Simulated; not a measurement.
## Single-point calculation of PtHSe$_{2}$ (part 1 of 2)

The run: single-point calculation of PtHSe$_{2}$ (slab, 4 atoms in the cell). Method and program: DFT, PBE, dispersion d3bj, plane waves, PAW, PAW set soft_1, spin-polarised.

Figures and captions count atoms from 1; the log counts them from 0 in places.

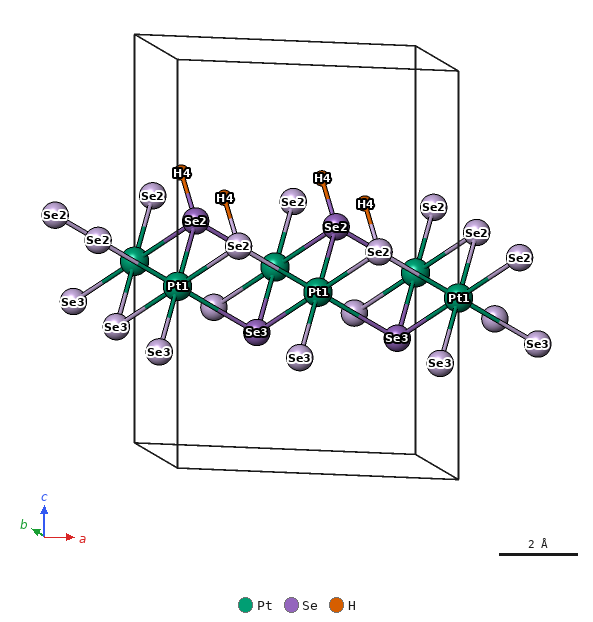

Fig. 1: The structure as given in the input (ball-and-stick view of the 2 × 1 repeat of the cell, with the vacuum cut short, seen slightly off an axis; neighbours outside the cell are drawn fainter; atoms are numbered from 1 in the order of the input). An atom can appear more than once, as a periodic image.

Input file
```yaml
crystal:
  lattice:
    - [3.7062872862, 0.0, 0.0]
    - [-1.8531436431, 3.2097389436, 0.0]
    - [0.0, 0.0, 18.1499254144]
  atoms:
    - { symbol: Pt, position: [0.0, 0.0, 0.2933875807] }
    - { symbol: Se, position: [0.3333333333, 0.6666666667, 0.3663885808] }
    - { symbol: Se, position: [0.6666666667, 0.3333333333, 0.2203865806] }
    - { symbol: H, position: [0.3333333333, 1.0, 0.4241040274], spin: 1.0 }
kpoints:
  mp_grid: { grid: [9, 9, 1] }
hamiltonian:
  xc: pbe
  pseudopotentials: { kind: paw, paw: { folder: soft_1 } }
  dispersion: d3bj
scf:
  occupations: { method: methfessel_paxton, width: 0.01 }
output:
  forces: true
  eigenvalues: true
magnetization:
  spin_polarized: true
efield:
  axis: 3
  dipole_correction: true
  ramp_width: 0.04
```

Hardware: 1 thread of Arm Neoverse V2, 24 GiB of memory available, shared host.

Launch command:
```bash
dft run input.yaml --threads 1 --pin off --max-ram 3072MiB --backend cpu --events-out ev --progress --plain --runs-dir out
```

Log
```
Engine: dft, aarch64-unknown-linux-gnu
Pseudopotentials: kind: paw
Pseudopotential: Pt, paw, valence charge 18, recommended cutoff 420 eV (normal), [file]
Pseudopotential: Se, paw, valence charge 16, recommended cutoff 420 eV (normal), [file]
Pseudopotential: H, paw, valence charge 1, recommended cutoff 420 eV (normal), [file]
Functional definition: PBE
  parameter kappa = 0.804
  parameter beta = 0.06672455060314922
  exchange = pbe_x(kappa = kappa, mu = beta*pi^2/3)
  correlation = pbe_c(beta = beta)
Crystal: 4 atoms, lattice volume = 215.915 Å³
Basis set: ecut = 420 eV, 4225 PW (Γ), exchange–correlation on 50×50×250 points (8 copies of the dense FFT grid, shifted against one another)
Bands: 32, of which v1, the nominal top of the filled ones, is band 26 counted from 1 (25 counted from 0)
Symmetry: 1 space group operations
k-points: 41 of 81 (time reversal used)
Non-local potential: Pt, projectors of the file, l = 0: 3, l = 1: 2, l = 2: 2, l = 3: 1
Non-local potential: Se, projectors of the file, l = 0: 2, l = 1: 2, l = 2: 3, l = 3: 1
Non-local potential: H, projectors of the file, l = 0: 2, l = 1: 1
PAW form: soft (Blöchl's): semilocal exchange-correlation on the pseudo side does not see the compensation charge
PAW one-centre angular grid: Pt, 590 points (default); XC on 64 Gauss nodes
PAW one-centre angular grid: Se, 590 points (default); XC on 64 Gauss nodes
PAW one-centre angular grid: H, 110 points (default); XC on 64 Gauss nodes
Initial density: superposition of atomic densities (neutral atoms: chi_scale 0, normalization atom)
Starting moments: Σ|m| = 1 μB on 1 of 4 sites
Initial wavefunctions: pseudopotential atomic-orbital guess
Functional: x = pbe(κ = 0.804, μ = 0.2195149727645171), c = pbe(β = 0.06672455060314922)
```

Timing: the run behind this (4 atoms in its input) needed 91 s (wall time) on one thread of Arm Neoverse V2. The machine was shared with other jobs. The program was a development build.
